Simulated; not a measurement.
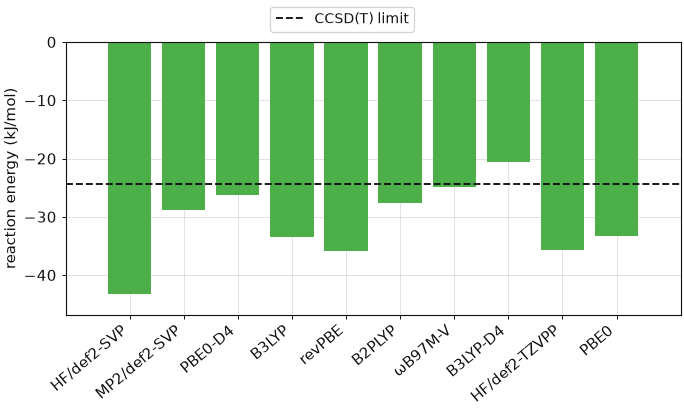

Electronic reaction energy of CH₆NPSi (PN1C[SiH2]1) + H₂ ([H][H]) → PH₃ (P) + CH₅NSi (C1N[SiH2]1) (SMILES in brackets) at several levels (functionals in def2-TZVPP unless a basis is named), isolated molecules at PBE0-D4 triple-zeta geometries, minima by their frequencies, no zero-point or thermal terms. The line is frozen-core CCSD(T) at the basis limit (MP2 extrapolated from triple and quadruple zeta, plus CCSD(T) less MP2 in a smaller set). B2PLYP holds a correlation term that converges slowly with the basis, so part of the distance to the limit is basis error. No dispersion term is added to B3LYP, revPBE, B2PLYP and PBE0. The distance of HF/def2-SVP and MP2/def2-SVP to the limit includes basis error.

**What do zero-point energy and temperature add?**

Zero-point change 14.7 kJ/mol; at 298.15 K and 1 bar the CCSD(T) limit plus thermal terms gives an enthalpy of reaction of −13.0 and a free energy of −21.7 kJ/mol (harmonic PBE0-D4 modes, ideal gas).

**Which level comes closest to the line (CCSD(T) limit), and which misses most?**

Closest ωB97M-V (−24.9 kJ/mol), against −24.4 kJ/mol; farthest HF/def2-SVP (−43.3 kJ/mol).
